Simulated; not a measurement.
**Nudged elastic band, with input and output: BPH$_{5}$ClO (part 2 of 2)**

BPH$_{5}$ClO; RKS revPBE/6-31G*. It belongs to a series of runs on one base structure; here: band between the two ends.

Geometry of the input (Å):
```
B  -0.1669  -1.1084  -0.1650
Cl 0.0212  -2.8148  0.3409
O  0.9091  -0.3225  -0.4385
H  1.7569  -0.8020  -0.3257
H  -1.2667  -0.6433  -0.2656
P  0.2483  3.7101  1.0413
H  1.4499  3.9337  1.7978
H  0.8094  2.5872  0.3437
H  -0.3198  2.8762  2.0650
```

### Output, continued
```
NEB iter  44: max|band force component| = 8.210e-2 eV/Å  barrier→ = 2.1181 eV  barrier← = 1.2671 eV  CI = image 4  Δτ_max = 0.0249 Å  (179 SCF iters)
NEB iter  45: max|band force component| = 7.711e-2 eV/Å  barrier→ = 2.1181 eV  barrier← = 1.2671 eV  CI = image 4  Δτ_max = 0.0251 Å  (181 SCF iters)
NEB iter  46: max|band force component| = 6.412e-2 eV/Å  barrier→ = 2.1180 eV  barrier← = 1.2671 eV  CI = image 4  Δτ_max = 0.0251 Å  (195 SCF iters)
the calculation of the forces begins
reference -24611.05088029 eV, -904.4394378812 hartree; 25, 25 occupied and 53, 53 virtual orbitals, 945 factors
945 factors; their error is unknown
mean field evaluation 2528: about -24605.9253 eV, gradient 4.7e1 eV
mean field -24609.94298142 eV, -904.3987233488 hartree, gradient 6.5e-6 eV, S^2 0.000000; 1 other end points of the search recorded, 0 dependent functions left out
the calculation of the forces begins
reference -24609.94301854 eV, -904.3987247130 hartree; 25, 25 occupied and 53, 53 virtual orbitals, 945 factors
NEB iter  47: max|band force component| = 2.348e-2 eV/Å  barrier→ = 2.1180 eV  barrier← = 1.2671 eV  CI = image 4  Δτ_max = 0.0000 Å  (383 SCF iters)
```

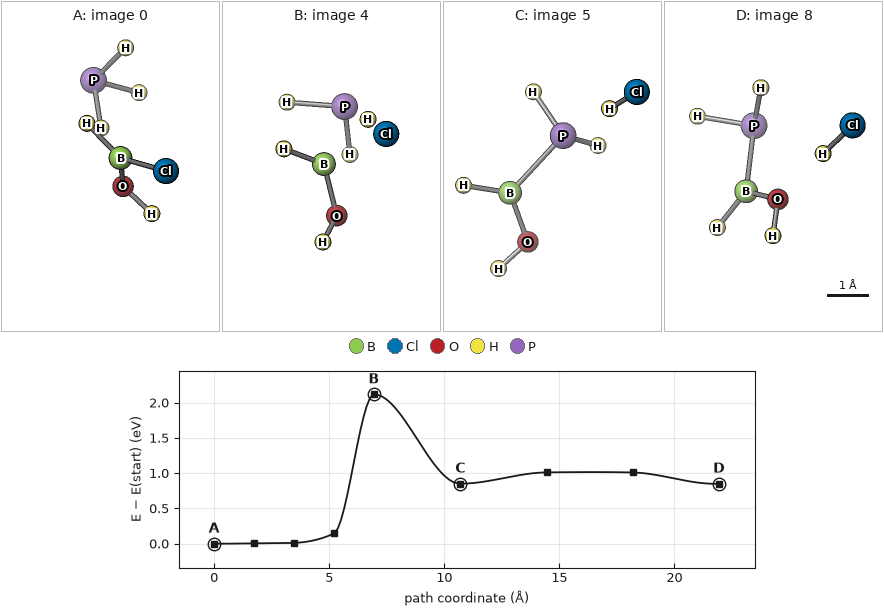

Figure 1. Images of the last band (counted from 0; ball-and-stick, seen at a tilt) above the energy along the path; the line is a cubic interpolation that uses the forces. The highest image is number 4, 2.118 eV above the start and 1.267 eV above the end (the climbing image); the end lies 0.851 eV above the start. The path is 21.94 Å long. The band converged in 47 iterations.

```
Total energy: -24609.94301854 eV, -904.3987247130 hartree
Atom 0 at     0.239318     0.351196     0.211276 Å, force    -0.001150    -0.000535     0.000478 eV/Å
Atom 1 at    -0.553625    -0.682995     2.040136 Å, force    -0.000896    -0.000568     0.000249 eV/Å
Atom 2 at     1.541400    -0.029235    -0.011533 Å, force     0.000541    -0.000320    -0.001102 eV/Å
Atom 3 at     1.565638    -0.867181    -0.516603 Å, force     0.000636     0.000004     0.000347 eV/Å
Atom 4 at    -0.709476     0.215242    -0.510405 Å, force     0.000457     0.000200    -0.000559 eV/Å
Atom 5 at     0.232723     2.412628     1.074015 Å, force     0.000390     0.000164     0.000532 eV/Å
Atom 6 at     1.604127     2.422832     0.682168 Å, force    -0.000396    -0.000193    -0.000103 eV/Å
Atom 7 at    -0.319750     2.734394    -0.203232 Å, force    -0.000482    -0.000551     0.000500 eV/Å
Atom 8 at    -0.159056     0.859318     1.627980 Å, force     0.000899     0.001800    -0.000341 eV/Å
Dipole moment:     0.227237     0.213565    -0.554031 e Å
this run last wrote the band of iteration 47 to [file]
```

### The last band as extended XYZ (Å, eV, eV/Å)
```
9
Properties=species:S:1:pos:R:3:forces:R:3 image=0 energy=-24612.06102
B    -0.1669   -1.1084   -0.1650    0.0152   0.0168  -0.0084
Cl    0.0212   -2.8148    0.3409    0.0018   0.0004  -0.0020
O     0.9091   -0.3225   -0.4385   -0.0164  -0.0169   0.0069
H     1.7569   -0.8020   -0.3257   -0.0008   0.0009   0.0008
H    -1.2667   -0.6433   -0.2656    0.0002  -0.0035   0.0025
P     0.2483    3.7101    1.0413    0.0038  -0.0122   0.0023
H     1.4499    3.9337    1.7978   -0.0016  -0.0010  -0.0017
H     0.8094    2.5872    0.3437   -0.0050   0.0077   0.0059
H    -0.3198    2.8762    2.0650    0.0029   0.0079  -0.0062
9
Properties=species:S:1:pos:R:3:forces:R:3 image=1 energy=-24612.05598
B    -0.1142   -0.9570   -0.1736    0.0000   0.0110   0.0089
Cl    0.0563   -2.1364    1.1628    0.0008  -0.0044  -0.0046
O     0.9522   -0.2627   -0.6520   -0.0031  -0.0072   0.0010
H     1.7833   -0.4945   -0.1863   -0.0007   0.0032  -0.0023
H    -1.1950   -0.7692   -0.6555    0.0002  -0.0059  -0.0042
P     0.4258    3.5976    1.2371    0.0002   0.0008  -0.0004
H     1.5907    2.9176    1.7338    0.0003   0.0024   0.0021
H     0.4108    2.8293    0.0242    0.0024  -0.0012  -0.0006
H    -0.4685    2.6914    1.9032   -0.0001   0.0012   0.0001
9
Properties=species:S:1:pos:R:3:forces:R:3 image=2 energy=-24612.04991
B     0.0116   -0.7114   -0.1437    0.0001  -0.0133  -0.0087
Cl   -0.3854   -1.5880    1.3673    0.0032  -0.0021  -0.0029
O     1.2966   -0.5172   -0.5403   -0.0018   0.0049  -0.0042
H     1.9424   -0.9077    0.0852    0.0005  -0.0063   0.0082
H    -0.8780   -0.2872   -0.8252   -0.0022  -0.0007   0.0020
P     0.3969    3.3867    1.3762    0.0019   0.0054  -0.0003
H     1.5495    2.6348    0.9627   -0.0004   0.0017   0.0002
H    -0.2751    3.1665    0.1258   -0.0010   0.0041   0.0015
H    -0.2172    2.2396    1.9857   -0.0003   0.0062   0.0042
9
Properties=species:S:1:pos:R:3:forces:R:3 image=3 energy=-24611.91571
B     0.1254   -0.5074    0.2217   -0.0194  -0.1286  -0.0079
Cl   -0.6381   -1.1249    1.7075   -0.0015  -0.0467  -0.0339
O     1.4791   -0.6259    0.1197   -0.0049  -0.0989   0.0334
H     1.7859   -0.3133   -0.7531    0.0123   0.0779  -0.0462
H    -0.5732   -0.0423   -0.6416    0.0026  -0.0383  -0.0013
P     0.2317    2.9988    1.2519    0.0094   0.0863   0.0195
H     1.5304    2.5210    0.8652   -0.0042   0.0115   0.0082
H    -0.3062    2.8109   -0.0679    0.0006   0.0092   0.0144
H    -0.1936    1.6993    1.6904    0.0051   0.1275   0.0137
9
Properties=species:S:1:pos:R:3:forces:R:3 image=4 energy=-24609.94298
B     0.2393    0.3512    0.2113   -0.0011  -0.0005   0.0005
Cl   -0.5536   -0.6830    2.0401   -0.0009  -0.0006   0.0002
O     1.5414   -0.0292   -0.0115    0.0005  -0.0003  -0.0011
H     1.5656   -0.8672   -0.5166    0.0006   0.0000   0.0003
H    -0.7095    0.2152   -0.5104    0.0005   0.0002  -0.0006
P     0.2327    2.4126    1.0740    0.0004   0.0002   0.0005
H     1.6041    2.4228    0.6822   -0.0004  -0.0002  -0.0001
H    -0.3197    2.7344   -0.2032   -0.0005  -0.0006   0.0005
H    -0.1591    0.8593    1.6280    0.0009   0.0018  -0.0003
9
Properties=species:S:1:pos:R:3:forces:R:3 image=5 energy=-24611.20984
B     0.5043    0.5479   -0.7747    0.0166   0.0153  -0.0232
Cl   -0.8939    0.1521    4.2046   -0.0103  -0.0084   0.0084
O     1.7436    0.0651   -1.0932   -0.0087  -0.0050   0.0074
H     1.7229   -0.4391   -1.9319   -0.0016   0.0013   0.0058
H    -0.4613    0.3496   -1.4777   -0.0054  -0.0021   0.0188
P     0.2888    1.4555    0.9303   -0.0010  -0.0153  -0.0004
H     1.5325    2.1534    1.0212   -0.0001  -0.0004   0.0040
H    -0.5097    2.5576    0.4966   -0.0064   0.0061  -0.0081
H    -0.4860    0.5741    3.0186    0.0170   0.0085  -0.0127
9
Properties=species:S:1:pos:R:3:forces:R:3 image=6 energy=-24611.04954
B     0.6953    0.6159   -0.3847   -0.0015  -0.0163   0.0135
Cl   -1.2984   -0.5068    3.9765    0.0022  -0.0065   0.0004
O     0.9306    0.4828   -1.7284    0.0017   0.0049  -0.0113
H     0.9576   -0.4602   -1.9873    0.0027  -0.0036  -0.0077
H     0.5418   -0.3593    0.3229    0.0015   0.0025   0.0062
P     0.4129    2.3833    0.3569    0.0037   0.0089   0.0037
H     1.2498    2.2243    1.5084    0.0047  -0.0025   0.0005
H     1.3584    3.1212   -0.4261   -0.0132  -0.0026   0.0025
H    -1.4068   -0.0850    2.7555   -0.0018   0.0152  -0.0077
9
Properties=species:S:1:pos:R:3:forces:R:3 image=7 energy=-24611.05084
B     0.3046    0.9400   -0.5581    0.0008  -0.0070  -0.0159
Cl   -0.5849   -1.2193    2.9300    0.0046   0.0006  -0.0011
O     1.3546    0.1654   -0.9784   -0.0033   0.0022   0.0093
H     1.0341   -0.6339   -1.4429    0.0033  -0.0052  -0.0024
H    -0.8433    0.6197   -0.7783   -0.0051   0.0067   0.0046
P     0.6849    2.6681    0.2385   -0.0018  -0.0001   0.0076
H    -0.2476    2.5886    1.3246   -0.0012   0.0001  -0.0032
H     1.8510    2.3297    0.9995    0.0000  -0.0040   0.0066
H    -0.1120   -0.0422    2.6589    0.0028   0.0067  -0.0053
9
Properties=species:S:1:pos:R:3:forces:R:3 image=8 energy=-24611.21009
B     0.3048    1.1606   -0.5128    0.0022   0.0059   0.0125
Cl    0.7020   -1.5763    2.8680   -0.0008   0.0064  -0.0124
O     0.3196   -0.1335   -0.0264   -0.0099   0.0019  -0.0278
H     0.0221   -0.7763   -0.7019    0.0056  -0.0071   0.0172
H    -0.0435    1.3632   -1.6538   -0.0003   0.0005  -0.0043
P     1.0231    2.5946    0.5612   -0.0187   0.0064   0.0162
H    -0.0156    3.5424    0.2882    0.0137  -0.0124   0.0030
H     0.5426    2.1905    1.8492    0.0062   0.0063  -0.0184
H     0.5862   -0.9491    1.7220    0.0019  -0.0080   0.0142
```

### Results in brief

- outcome: converged
- highest image above the start: 2.118 eV
- highest image above the end: 1.267 eV
- wall time: 20 min
- peak memory: 0.13 GiB

### Remarks

Whether the highest image is a saddle point, and of what order, was not checked.

Hardware: one thread of Arm Neoverse N1. The host was shared, and the program was a development build.
